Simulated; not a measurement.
## Single-point calculation, with input and output: Si4H10 (charge +1)

The run: single-point calculation of Si4H10, charge +1, multiplicity 2. Method and program: PBE/def2-SVP, UKS.

The geometry was optimised with PBE0/def2-SVP.

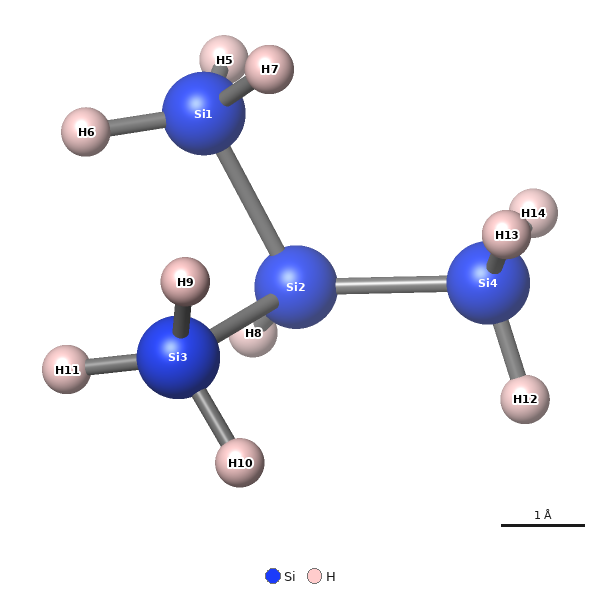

Figure 1. The structure (ball-and-stick view, seen at a tilt; atoms are numbered from 1 in the order of the input).

### Results in brief

| quantity | value |
| --- | --- |
| outcome | converged |
| total energy | −1162.647648 hartree |
| basis functions | 122 |
| ⟨S²⟩ | 0.753 |
| SCF solution under orbital rotations | stable |
| hardware | 8 threads of Arm Neoverse V2, 24 GiB of memory available, shared host |
| wall time | 1.3 s (CPU time 9.1 s) |
| peak memory | 0.21 GiB |

### Input
```yaml
crystal:
  periodic: [false, false, false]
  atoms:
    - {symbol: Si, position_ang: [-1.284993, 0.688296, -1.426841]}
    - {symbol: Si, position_ang: [-0.436311, -0.309478, 0.655802]}
    - {symbol: Si, position_ang: [0.854511, 1.777900, 0.722187]}
    - {symbol: Si, position_ang: [0.708348, -2.346120, 0.330085]}
    - {symbol: H, position_ang: [-2.552406, -0.103984, -1.452577]}
    - {symbol: H, position_ang: [-1.487953, 2.151078, -1.275928]}
    - {symbol: H, position_ang: [-0.276250, 0.307041, -2.446769]}
    - {symbol: H, position_ang: [-1.455497, -0.229300, 1.741742]}
    - {symbol: H, position_ang: [1.453821, 2.020179, -0.614867]}
    - {symbol: H, position_ang: [1.840485, 1.312940, 1.747342]}
    - {symbol: H, position_ang: [-0.078571, 2.833765, 1.185548]}
    - {symbol: H, position_ang: [1.401607, -2.624111, 1.618462]}
    - {symbol: H, position_ang: [1.652580, -2.123079, -0.797538]}
    - {symbol: H, position_ang: [-0.339371, -3.355118, 0.013361]}
basis:
  gaussian:
    orbitals: def2-SVP
total_charge: 1
magnetization:
  spin_polarized: true
  initial_magnetization: 1
hamiltonian:
  xc: pbe
```

Run as:
```bash
dft run input.yaml --threads 8 --pin off --max-ram 17400MiB --events-out events.jsonl --progress --plain --runs-dir runs
```

### What the program printed
```
Functional definition: PBE
  name "PBE"
  parameter kappa = 0.804
  parameter beta = 0.06672455060314922
  exchange = pbe_x(kappa = kappa, mu = beta*pi^2/3)
  correlation = pbe_c(beta = beta)
1364 factors; their error is unknown
mean field evaluation 1: about -31635.6815 eV, gradient 1.3e1 eV
mean field evaluation 2: about -31637.0101 eV, gradient 6.6e0 eV
mean field evaluation 4: about -31637.3830 eV, gradient 3.9e-1 eV
mean field evaluation 8: about -31637.3837 eV, gradient 3.9e-2 eV
mean field evaluation 16: about -31637.2542 eV, gradient 7.4e-5 eV
mean field -31637.25417979 eV, -1162.6476466062 hartree, gradient 2.8e-5 eV, S^2 0.752782; 1 other end points of the search recorded, 0 dependent functions left out
reference -31637.25422345 eV, -1162.6476482105 hartree; 33, 32 occupied and 89, 90 virtual orbitals, 1364 factors
Total energy: -31637.25422345 eV, -1162.6476482105 hartree
```
